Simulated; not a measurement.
**Molecular dynamics, with input and output: AlNH5ClO (part 1 of 5)**

System: AlNH5ClO.
Method: RKS PBE-D4/6-31G*.

It belongs to a series of runs on one base structure; here: dynamics from the highest image of the converged band. Figures and captions count atoms from 1; the log counts them from 0 in places.

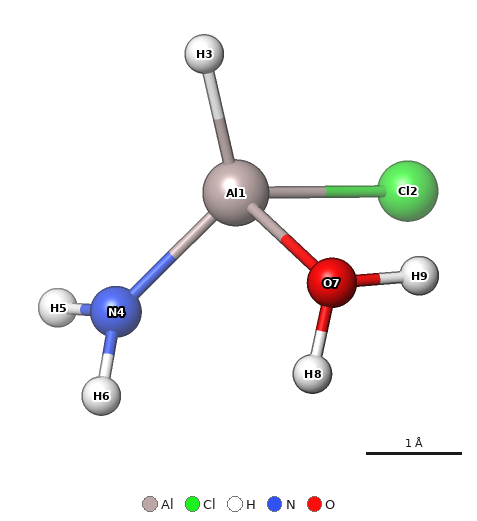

Figure 1. The input geometry (ball-and-stick view, seen at a tilt; atoms are numbered from 1 in the order of the input). Sticks mark near contacts.

Input file:
```yaml
crystal:
  periodic: [false, false, false]
  atoms:
    - { symbol: Al, position_ang: [-0.093826, 0.095632, 0.108996] }
    - { symbol: Cl, position_ang: [-0.176434, -0.451756, 2.238733] }
    - { symbol: H, position_ang: [1.365974, -0.140993, -0.480993] }
    - { symbol: "N", position_ang: [-1.60115, -0.045382, -0.879413] }
    - { symbol: H, position_ang: [-1.980031, -0.947728, -1.166233] }
    - { symbol: H, position_ang: [-2.262348, 0.685485, -1.136579] }
    - { symbol: O, position_ang: [-0.214858, 2.061551, 0.591354] }
    - { symbol: H, position_ang: [-1.140407, 2.36741, 0.468947] }
    - { symbol: H, position_ang: [-0.097019, 1.993281, 1.571689] }
basis:
  gaussian: { orbitals: "6-31G*" }
hamiltonian:
  xc: pbe
  dispersion: d4
md:
  timestep: 0.5
  n_steps: 200
  ensemble: nve
  temperature: 100.0
  initial_velocities: maxwell_boltzmann
  seed: 7378
```

Launched with:
```bash
dft run input.yaml --threads 1 --pin off --max-ram 2048MiB --backend cpu --events-out ev --progress --plain --runs-dir out
```

Log:
```
Engine: dft, aarch64-unknown-linux-gnu
Functional definition: PBE
  parameter kappa = 0.804
  parameter beta = 0.06672455060314922
  exchange = pbe_x(kappa = kappa, mu = beta*pi^2/3)
  correlation = pbe_c(beta = beta)
978 factors; their error is unknown
mean field evaluation 1: about -22715.2218 eV, gradient 7.8e1 eV
mean field evaluation 2: about -22664.1114 eV, gradient 1.4e2 eV
mean field evaluation 4: about -22726.6386 eV, gradient 1.4e1 eV
mean field evaluation 8: about -22726.9849 eV, gradient 4.6e-2 eV
mean field evaluation 16: about -22726.9561 eV, gradient 6.2e-5 eV
mean field -22726.95608907 eV, -835.2002313892 hartree, gradient 6.2e-5 eV, S^2 0.000000; 0 other end points of the search recorded, 0 dependent functions left out
the calculation of the forces begins
reference -22726.95613317 eV, -835.2002330098 hartree; 25, 25 occupied and 53, 53 virtual orbitals, 978 factors
md step     0: t =     0.00 fs  T =   100.0 K  F+E_penalty+E_count = -22727.12383404 eV  E_kin = 0.090482 eV  conserved = -22727.03335204 eV  (26 SCF iters)
these checks for a lower state are left out or cut short: starts, cluster_reference, orbital_swaps, neighbouring_geometries, increment
978 factors; their error is unknown
mean field -22726.95299701 eV, -835.2001177582 hartree, gradient 2.1e-5 eV, S^2 0.000000; 0 other end points of the search recorded, 0 dependent functions left out
the calculation of the forces begins
reference -22726.95304114 eV, -835.2001193798 hartree; 25, 25 occupied and 53, 53 virtual orbitals, 978 factors
md step     1: t =     0.50 fs  T =    96.6 K  F+E_penalty+E_count = -22727.12068583 eV  E_kin = 0.087399 eV  conserved = -22727.03328643 eV  (29 SCF iters)
[... from here on the SCF iterations and repeated set-up lines of each step are left out, up to the last step ...]
md step     2: t =     1.00 fs  T =    87.7 K  F+E_penalty+E_count = -22727.11238367 eV  E_kin = 0.079311 eV  conserved = -22727.03307236 eV  (29 SCF iters)
md step     3: t =     1.50 fs  T =    76.8 K  F+E_penalty+E_count = -22727.10229792 eV  E_kin = 0.069498 eV  conserved = -22727.03279944 eV  (29 SCF iters)
md step     4: t =     2.00 fs  T =    68.6 K  F+E_penalty+E_count = -22727.09465303 eV  E_kin = 0.062048 eV  conserved = -22727.03260467 eV  (30 SCF iters)
md step     5: t =     2.50 fs  T =    66.1 K  F+E_penalty+E_count = -22727.09243996 eV  E_kin = 0.059846 eV  conserved = -22727.03259397 eV  (29 SCF iters)
md step     6: t =     3.00 fs  T =    69.7 K  F+E_penalty+E_count = -22727.09582510 eV  E_kin = 0.063054 eV  conserved = -22727.03277105 eV  (29 SCF iters)
md step     7: t =     3.50 fs  T =    76.3 K  F+E_penalty+E_count = -22727.10209371 eV  E_kin = 0.069059 eV  conserved = -22727.03303520 eV  (30 SCF iters)
md step     8: t =     4.00 fs  T =    81.7 K  F+E_penalty+E_count = -22727.10716555 eV  E_kin = 0.073917 eV  conserved = -22727.03324863 eV  (30 SCF iters)
md step     9: t =     4.50 fs  T =    82.2 K  F+E_penalty+E_count = -22727.10769093 eV  E_kin = 0.074374 eV  conserved = -22727.03331715 eV  (30 SCF iters)
md step    10: t =     5.00 fs  T =    76.6 K  F+E_penalty+E_count = -22727.10252491 eV  E_kin = 0.069298 eV  conserved = -22727.03322719 eV  (29 SCF iters)
md step    11: t =     5.50 fs  T =    66.3 K  F+E_penalty+E_count = -22727.09298834 eV  E_kin = 0.059956 eV  conserved = -22727.03303187 eV  (29 SCF iters)
md step    12: t =     6.00 fs  T =    54.5 K  F+E_penalty+E_count = -22727.08208163 eV  E_kin = 0.049268 eV  conserved = -22727.03281382 eV  (29 SCF iters)
md step    13: t =     6.50 fs  T =    44.8 K  F+E_penalty+E_count = -22727.07320320 eV  E_kin = 0.040552 eV  conserved = -22727.03265078 eV  (29 SCF iters)
md step    14: t =     7.00 fs  T =    40.1 K  F+E_penalty+E_count = -22727.06891279 eV  E_kin = 0.036318 eV  conserved = -22727.03259497 eV  (23 SCF iters)
md step    15: t =     7.50 fs  T =    41.4 K  F+E_penalty+E_count = -22727.07008825 eV  E_kin = 0.037424 eV  conserved = -22727.03266385 eV  (22 SCF iters)
md step    16: t =     8.00 fs  T =    47.3 K  F+E_penalty+E_count = -22727.07564267 eV  E_kin = 0.042805 eV  conserved = -22727.03283758 eV  (29 SCF iters)
md step    17: t =     8.50 fs  T =    55.0 K  F+E_penalty+E_count = -22727.08285016 eV  E_kin = 0.049789 eV  conserved = -22727.03306101 eV  (30 SCF iters)
md step    18: t =     9.00 fs  T =    60.8 K  F+E_penalty+E_count = -22727.08823811 eV  E_kin = 0.054985 eV  conserved = -22727.03325337 eV  (26 SCF iters)
md step    19: t =     9.50 fs  T =    61.4 K  F+E_penalty+E_count = -22727.08887274 eV  E_kin = 0.055543 eV  conserved = -22727.03333002 eV  (30 SCF iters)
md step    20: t =    10.00 fs  T =    55.7 K  F+E_penalty+E_count = -22727.08366632 eV  E_kin = 0.050427 eV  conserved = -22727.03323965 eV  (30 SCF iters)
md step    21: t =    10.50 fs  T =    45.5 K  F+E_penalty+E_count = -22727.07412797 eV  E_kin = 0.041125 eV  conserved = -22727.03300310 eV  (30 SCF iters)
md step    22: t =    11.00 fs  T =    34.5 K  F+E_penalty+E_count = -22727.06398502 eV  E_kin = 0.031260 eV  conserved = -22727.03272508 eV  (30 SCF iters)
md step    23: t =    11.50 fs  T =    27.6 K  F+E_penalty+E_count = -22727.05754500 eV  E_kin = 0.024995 eV  conserved = -22727.03255050 eV  (29 SCF iters)
md step    24: t =    12.00 fs  T =    27.5 K  F+E_penalty+E_count = -22727.05749235 eV  E_kin = 0.024915 eV  conserved = -22727.03257710 eV  (23 SCF iters)
md step    25: t =    12.50 fs  T =    33.9 K  F+E_penalty+E_count = -22727.06342121 eV  E_kin = 0.030633 eV  conserved = -22727.03278798 eV  (29 SCF iters)
md step    26: t =    13.00 fs  T =    43.1 K  F+E_penalty+E_count = -22727.07208880 eV  E_kin = 0.039025 eV  conserved = -22727.03306370 eV  (30 SCF iters)
md step    27: t =    13.50 fs  T =    50.8 K  F+E_penalty+E_count = -22727.07921241 eV  E_kin = 0.045949 eV  conserved = -22727.03326310 eV  (30 SCF iters)
md step    28: t =    14.00 fs  T =    53.4 K  F+E_penalty+E_count = -22727.08162726 eV  E_kin = 0.048324 eV  conserved = -22727.03330343 eV  (30 SCF iters)
md step    29: t =    14.50 fs  T =    50.2 K  F+E_penalty+E_count = -22727.07859926 eV  E_kin = 0.045412 eV  conserved = -22727.03318738 eV  (30 SCF iters)
md step    30: t =    15.00 fs  T =    42.9 K  F+E_penalty+E_count = -22727.07184133 eV  E_kin = 0.038862 eV  conserved = -22727.03297977 eV  (28 SCF iters)
md step    31: t =    15.50 fs  T =    35.1 K  F+E_penalty+E_count = -22727.06454229 eV  E_kin = 0.031775 eV  conserved = -22727.03276690 eV  (28 SCF iters)
md step    32: t =    16.00 fs  T =    30.3 K  F+E_penalty+E_count = -22727.06002122 eV  E_kin = 0.027398 eV  conserved = -22727.03262331 eV  (29 SCF iters)
md step    33: t =    16.50 fs  T =    30.9 K  F+E_penalty+E_count = -22727.06053483 eV  E_kin = 0.027941 eV  conserved = -22727.03259408 eV  (23 SCF iters)
md step    34: t =    17.00 fs  T =    37.4 K  F+E_penalty+E_count = -22727.06654471 eV  E_kin = 0.033857 eV  conserved = -22727.03268799 eV  (29 SCF iters)
md step    35: t =    17.50 fs  T =    48.3 K  F+E_penalty+E_count = -22727.07657159 eV  E_kin = 0.043695 eV  conserved = -22727.03287688 eV  (30 SCF iters)
md step    36: t =    18.00 fs  T =    60.3 K  F+E_penalty+E_count = -22727.08765271 eV  E_kin = 0.054553 eV  conserved = -22727.03309947 eV  (30 SCF iters)
md step    37: t =    18.50 fs  T =    69.7 K  F+E_penalty+E_count = -22727.09632660 eV  E_kin = 0.063053 eV  conserved = -22727.03327376 eV  (27 SCF iters)
md step    38: t =    19.00 fs  T =    73.6 K  F+E_penalty+E_count = -22727.09992999 eV  E_kin = 0.066608 eV  conserved = -22727.03332172 eV  (29 SCF iters)
md step    39: t =    19.50 fs  T =    71.4 K  F+E_penalty+E_count = -22727.09779651 eV  E_kin = 0.064590 eV  conserved = -22727.03320627 eV  (29 SCF iters)
md step    40: t =    20.00 fs  T =    65.0 K  F+E_penalty+E_count = -22727.09178494 eV  E_kin = 0.058820 eV  conserved = -22727.03296513 eV  (29 SCF iters)
md step    41: t =    20.50 fs  T =    58.5 K  F+E_penalty+E_count = -22727.08565171 eV  E_kin = 0.052940 eV  conserved = -22727.03271129 eV  (29 SCF iters)
md step    42: t =    21.00 fs  T =    56.1 K  F+E_penalty+E_count = -22727.08330210 eV  E_kin = 0.050722 eV  conserved = -22727.03258040 eV  (29 SCF iters)
md step    43: t =    21.50 fs  T =    59.8 K  F+E_penalty+E_count = -22727.08673751 eV  E_kin = 0.054091 eV  conserved = -22727.03264684 eV  (28 SCF iters)
md step    44: t =    22.00 fs  T =    68.6 K  F+E_penalty+E_count = -22727.09494111 eV  E_kin = 0.062069 eV  conserved = -22727.03287248 eV  (29 SCF iters)
md step    45: t =    22.50 fs  T =    78.8 K  F+E_penalty+E_count = -22727.10444747 eV  E_kin = 0.071314 eV  conserved = -22727.03313380 eV  (29 SCF iters)
md step    46: t =    23.00 fs  T =    86.1 K  F+E_penalty+E_count = -22727.11120219 eV  E_kin = 0.077899 eV  conserved = -22727.03330285 eV  (28 SCF iters)
md step    47: t =    23.50 fs  T =    87.5 K  F+E_penalty+E_count = -22727.11252304 eV  E_kin = 0.079208 eV  conserved = -22727.03331533 eV  (29 SCF iters)
md step    48: t =    24.00 fs  T =    82.8 K  F+E_penalty+E_count = -22727.10813006 eV  E_kin = 0.074944 eV  conserved = -22727.03318591 eV  (29 SCF iters)
md step    49: t =    24.50 fs  T =    74.0 K  F+E_penalty+E_count = -22727.09997051 eV  E_kin = 0.066989 eV  conserved = -22727.03298126 eV  (29 SCF iters)
md step    50: t =    25.00 fs  T =    64.6 K  F+E_penalty+E_count = -22727.09121179 eV  E_kin = 0.058430 eV  conserved = -22727.03278175 eV  (29 SCF iters)
md step    51: t =    25.50 fs  T =    57.8 K  F+E_penalty+E_count = -22727.08498046 eV  E_kin = 0.052327 eV  conserved = -22727.03265338 eV  (29 SCF iters)
md step    52: t =    26.00 fs  T =    56.0 K  F+E_penalty+E_count = -22727.08330333 eV  E_kin = 0.050670 eV  conserved = -22727.03263349 eV  (29 SCF iters)
md step    53: t =    26.50 fs  T =    59.4 K  F+E_penalty+E_count = -22727.08649884 eV  E_kin = 0.053773 eV  conserved = -22727.03272589 eV  (29 SCF iters)
md step    54: t =    27.00 fs  T =    66.5 K  F+E_penalty+E_count = -22727.09311048 eV  E_kin = 0.060209 eV  conserved = -22727.03290169 eV  (29 SCF iters)
md step    55: t =    27.50 fs  T =    74.3 K  F+E_penalty+E_count = -22727.10037568 eV  E_kin = 0.067272 eV  conserved = -22727.03310371 eV  (29 SCF iters)
md step    56: t =    28.00 fs  T =    79.4 K  F+E_penalty+E_count = -22727.10514476 eV  E_kin = 0.071886 eV  conserved = -22727.03325844 eV  (27 SCF iters)
md step    57: t =    28.50 fs  T =    79.3 K  F+E_penalty+E_count = -22727.10504552 eV  E_kin = 0.071748 eV  conserved = -22727.03329776 eV  (29 SCF iters)
md step    58: t =    29.00 fs  T =    73.3 K  F+E_penalty+E_count = -22727.09953342 eV  E_kin = 0.066344 eV  conserved = -22727.03318990 eV  (29 SCF iters)
md step    59: t =    29.50 fs  T =    63.4 K  F+E_penalty+E_count = -22727.09034735 eV  E_kin = 0.057380 eV  conserved = -22727.03296707 eV  (29 SCF iters)
md step    60: t =    30.00 fs  T =    53.3 K  F+E_penalty+E_count = -22727.08097121 eV  E_kin = 0.048244 eV  conserved = -22727.03272680 eV  (29 SCF iters)
md step    61: t =    30.50 fs  T =    47.0 K  F+E_penalty+E_count = -22727.07511764 eV  E_kin = 0.042528 eV  conserved = -22727.03258967 eV  (29 SCF iters)
md step    62: t =    31.00 fs  T =    46.7 K  F+E_penalty+E_count = -22727.07489302 eV  E_kin = 0.042264 eV  conserved = -22727.03262900 eV  (29 SCF iters)
md step    63: t =    31.50 fs  T =    51.8 K  F+E_penalty+E_count = -22727.07969600 eV  E_kin = 0.046875 eV  conserved = -22727.03282135 eV  (29 SCF iters)
md step    64: t =    32.00 fs  T =    59.1 K  F+E_penalty+E_count = -22727.08656881 eV  E_kin = 0.053507 eV  conserved = -22727.03306176 eV  (29 SCF iters)
md step    65: t =    32.50 fs  T =    64.7 K  F+E_penalty+E_count = -22727.09177815 eV  E_kin = 0.058547 eV  conserved = -22727.03323127 eV  (29 SCF iters)
md step    66: t =    33.00 fs  T =    65.6 K  F+E_penalty+E_count = -22727.09263421 eV  E_kin = 0.059372 eV  conserved = -22727.03326182 eV  (29 SCF iters)
md step    67: t =    33.50 fs  T =    61.2 K  F+E_penalty+E_count = -22727.08857050 eV  E_kin = 0.055413 eV  conserved = -22727.03315743 eV  (29 SCF iters)
md step    68: t =    34.00 fs  T =    53.2 K  F+E_penalty+E_count = -22727.08113078 eV  E_kin = 0.048157 eV  conserved = -22727.03297399 eV  (29 SCF iters)
md step    69: t =    34.50 fs  T =    44.6 K  F+E_penalty+E_count = -22727.07313230 eV  E_kin = 0.040347 eV  conserved = -22727.03278488 eV  (29 SCF iters)
md step    70: t =    35.00 fs  T =    38.5 K  F+E_penalty+E_count = -22727.06752360 eV  E_kin = 0.034871 eV  conserved = -22727.03265296 eV  (29 SCF iters)
md step    71: t =    35.50 fs  T =    37.3 K  F+E_penalty+E_count = -22727.06638121 eV  E_kin = 0.033766 eV  conserved = -22727.03261571 eV  (29 SCF iters)
md step    72: t =    36.00 fs  T =    41.6 K  F+E_penalty+E_count = -22727.07029904 eV  E_kin = 0.037619 eV  conserved = -22727.03268052 eV  (28 SCF iters)
md step    73: t =    36.50 fs  T =    50.2 K  F+E_penalty+E_count = -22727.07826250 eV  E_kin = 0.045437 eV  conserved = -22727.03282564 eV  (29 SCF iters)
md step    74: t =    37.00 fs  T =    60.8 K  F+E_penalty+E_count = -22727.08799790 eV  E_kin = 0.054993 eV  conserved = -22727.03300498 eV  (29 SCF iters)
md step    75: t =    37.50 fs  T =    70.2 K  F+E_penalty+E_count = -22727.09671460 eV  E_kin = 0.063557 eV  conserved = -22727.03315754 eV  (27 SCF iters)
md step    76: t =    38.00 fs  T =    76.1 K  F+E_penalty+E_count = -22727.10207546 eV  E_kin = 0.068852 eV  conserved = -22727.03322341 eV  (29 SCF iters)
md step    77: t =    38.50 fs  T =    77.3 K  F+E_penalty+E_count = -22727.10312976 eV  E_kin = 0.069963 eV  conserved = -22727.03316633 eV  (29 SCF iters)
md step    78: t =    39.00 fs  T =    75.0 K  F+E_penalty+E_count = -22727.10085162 eV  E_kin = 0.067855 eV  conserved = -22727.03299656 eV  (29 SCF iters)
md step    79: t =    39.50 fs  T =    72.0 K  F+E_penalty+E_count = -22727.09793857 eV  E_kin = 0.065157 eV  conserved = -22727.03278121 eV  (29 SCF iters)
md step    80: t =    40.00 fs  T =    72.0 K  F+E_penalty+E_count = -22727.09774373 eV  E_kin = 0.065119 eV  conserved = -22727.03262425 eV  (28 SCF iters)
md step    81: t =    40.50 fs  T =    77.4 K  F+E_penalty+E_count = -22727.10267854 eV  E_kin = 0.070065 eV  conserved = -22727.03261327 eV  (28 SCF iters)
md step    82: t =    41.00 fs  T =    88.6 K  F+E_penalty+E_count = -22727.11289670 eV  E_kin = 0.080135 eV  conserved = -22727.03276207 eV  (28 SCF iters)
md step    83: t =    41.50 fs  T =   102.9 K  F+E_penalty+E_count = -22727.12610027 eV  E_kin = 0.093104 eV  conserved = -22727.03299661 eV  (29 SCF iters)
md step    84: t =    42.00 fs  T =   116.6 K  F+E_penalty+E_count = -22727.13866384 eV  E_kin = 0.105463 eV  conserved = -22727.03320063 eV  (29 SCF iters)
md step    85: t =    42.50 fs  T =   126.1 K  F+E_penalty+E_count = -22727.14740116 eV  E_kin = 0.114116 eV  conserved = -22727.03328511 eV  (29 SCF iters)
md step    86: t =    43.00 fs  T =   130.1 K  F+E_penalty+E_count = -22727.15094643 eV  E_kin = 0.117718 eV  conserved = -22727.03322846 eV  (29 SCF iters)
md step    87: t =    43.50 fs  T =   129.4 K  F+E_penalty+E_count = -22727.15012468 eV  E_kin = 0.117054 eV  conserved = -22727.03307116 eV  (29 SCF iters)
md step    88: t =    44.00 fs  T =   126.5 K  F+E_penalty+E_count = -22727.14736041 eV  E_kin = 0.114477 eV  conserved = -22727.03288344 eV  (28 SCF iters)
md step    89: t =    44.50 fs  T =   124.7 K  F+E_penalty+E_count = -22727.14559432 eV  E_kin = 0.112861 eV  conserved = -22727.03273297 eV  (28 SCF iters)
md step    90: t =    45.00 fs  T =   126.6 K  F+E_penalty+E_count = -22727.14720976 eV  E_kin = 0.114545 eV  conserved = -22727.03266522 eV  (28 SCF iters)
md step    91: t =    45.50 fs  T =   133.3 K  F+E_penalty+E_count = -22727.15329372 eV  E_kin = 0.120597 eV  conserved = -22727.03269643 eV  (28 SCF iters)
md step    92: t =    46.00 fs  T =   144.3 K  F+E_penalty+E_count = -22727.16336400 eV  E_kin = 0.130550 eV  conserved = -22727.03281415 eV  (28 SCF iters)
md step    93: t =    46.50 fs  T =   157.6 K  F+E_penalty+E_count = -22727.17556512 eV  E_kin = 0.142584 eV  conserved = -22727.03298146 eV  (28 SCF iters)
md step    94: t =    47.00 fs  T =   170.3 K  F+E_penalty+E_count = -22727.18726292 eV  E_kin = 0.154118 eV  conserved = -22727.03314456 eV  (27 SCF iters)
md step    95: t =    47.50 fs  T =   179.8 K  F+E_penalty+E_count = -22727.19591058 eV  E_kin = 0.162667 eV  conserved = -22727.03324393 eV  (29 SCF iters)
md step    96: t =    48.00 fs  T =   184.3 K  F+E_penalty+E_count = -22727.19999132 eV  E_kin = 0.166759 eV  conserved = -22727.03323191 eV  (29 SCF iters)
md step    97: t =    48.50 fs  T =   184.2 K  F+E_penalty+E_count = -22727.19974628 eV  E_kin = 0.166650 eV  conserved = -22727.03309666 eV  (28 SCF iters)
md step    98: t =    49.00 fs  T =   181.7 K  F+E_penalty+E_count = -22727.19731708 eV  E_kin = 0.164433 eV  conserved = -22727.03288362 eV  (28 SCF iters)
md step    99: t =    49.50 fs  T =   180.5 K  F+E_penalty+E_count = -22727.19600331 eV  E_kin = 0.163311 eV  conserved = -22727.03269256 eV  (28 SCF iters)
md step   100: t =    50.00 fs  T =   183.6 K  F+E_penalty+E_count = -22727.19872236 eV  E_kin = 0.166090 eV  conserved = -22727.03263203 eV  (28 SCF iters)
md step   101: t =    50.50 fs  T =   191.9 K  F+E_penalty+E_count = -22727.20638386 eV  E_kin = 0.173637 eV  conserved = -22727.03274722 eV  (28 SCF iters)
md step   102: t =    51.00 fs  T =   203.6 K  F+E_penalty+E_count = -22727.21723249 eV  E_kin = 0.184252 eV  conserved = -22727.03298098 eV  (29 SCF iters)
md step   103: t =    51.50 fs  T =   215.0 K  F+E_penalty+E_count = -22727.22771367 eV  E_kin = 0.194504 eV  conserved = -22727.03320923 eV  (28 SCF iters)
md step   104: t =    52.00 fs  T =   222.2 K  F+E_penalty+E_count = -22727.23434148 eV  E_kin = 0.201020 eV  conserved = -22727.03332191 eV  (29 SCF iters)
md step   105: t =    52.50 fs  T =   223.4 K  F+E_penalty+E_count = -22727.23538336 eV  E_kin = 0.202102 eV  conserved = -22727.03328107 eV  (29 SCF iters)
md step   106: t =    53.00 fs  T =   219.2 K  F+E_penalty+E_count = -22727.23147872 eV  E_kin = 0.198356 eV  conserved = -22727.03312277 eV  (29 SCF iters)
md step   107: t =    53.50 fs  T =   212.4 K  F+E_penalty+E_count = -22727.22512094 eV  E_kin = 0.192199 eV  conserved = -22727.03292196 eV  (29 SCF iters)
md step   108: t =    54.00 fs  T =   206.4 K  F+E_penalty+E_count = -22727.21950702 eV  E_kin = 0.186753 eV  conserved = -22727.03275377 eV  (29 SCF iters)
md step   109: t =    54.50 fs  T =   204.1 K  F+E_penalty+E_count = -22727.21734505 eV  E_kin = 0.184674 eV  conserved = -22727.03267069 eV  (29 SCF iters)
md step   110: t =    55.00 fs  T =   207.0 K  F+E_penalty+E_count = -22727.22000158 eV  E_kin = 0.187307 eV  conserved = -22727.03269421 eV  (29 SCF iters)
md step   111: t =    55.50 fs  T =   214.8 K  F+E_penalty+E_count = -22727.22714319 eV  E_kin = 0.194328 eV  conserved = -22727.03281473 eV  (30 SCF iters)
md step   112: t =    56.00 fs  T =   225.3 K  F+E_penalty+E_count = -22727.23688427 eV  E_kin = 0.203889 eV  conserved = -22727.03299550 eV  (30 SCF iters)
md step   113: t =    56.50 fs  T =   235.6 K  F+E_penalty+E_count = -22727.24638753 eV  E_kin = 0.213210 eV  conserved = -22727.03317742 eV  (27 SCF iters)
```

The PBE-D4/6-31G* dynamics run behind this (9 atoms in its input) needed 7.4 min (wall time) on one thread of Arm Neoverse V2, with a peak memory of 0.12 GiB. The host was shared, and the program was a development build.
